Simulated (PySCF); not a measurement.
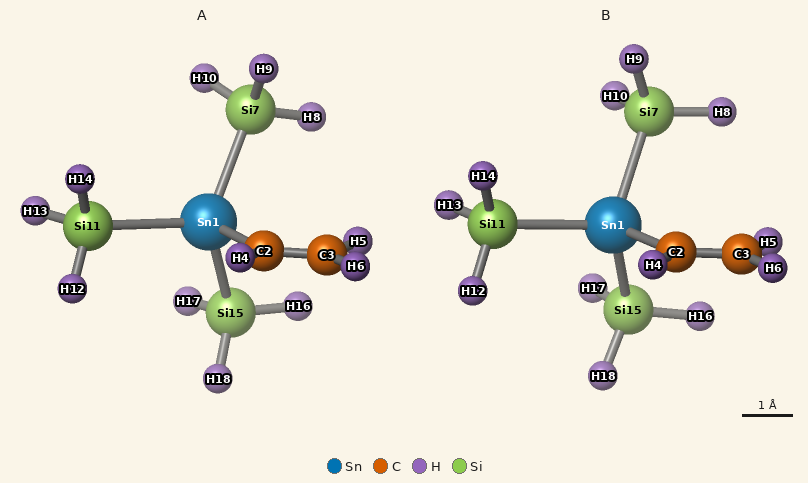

Two geometries of C$_{2}$H$_{12}$Si$_{3}$Sn, drawn at one scale. One is the start of a relaxation, the other its converged end. The picture is a ball-and-stick view, seen at a tilt.

Method: PBE0-D3(BJ)/def2-SVP geometry optimisation, gas phase in PySCF. 

Question: Which geometry has the lower energy?

Answer: Structure B is the relaxed one. The start comes from GFN2-xTB. Its atoms were then displaced at random by about 0.03 Å. Over 21 geometry steps the energy falls by 12.5 kcal/mol. H9 moves most after the best rigid fit: 0.73 Å. By element the largest moves are H 0.73 Å, Sn 0.22 Å, C 0.22 Å, Si 0.15 Å. Near-neighbour distances that change, for instance: Sn1–Si11 2.658 → 2.567 Å, Si15–H16 1.414 → 1.496 Å, Si11–H12 1.415 → 1.496 Å, Si7–H10 1.427 → 1.496 Å. Among the angles between lasting bonds that change: C2–Sn1–Si11 99.0° → 109.8°, Si7–Sn1–Si15 114.0° → 108.6°, Si7–Sn1–Si11 116.4° → 111.5°. Among other motions, groups turn about Sn1–Si7 by about 25°. The run took 8.2 min on 1 thread of Arm Neoverse V1, on a shared host.
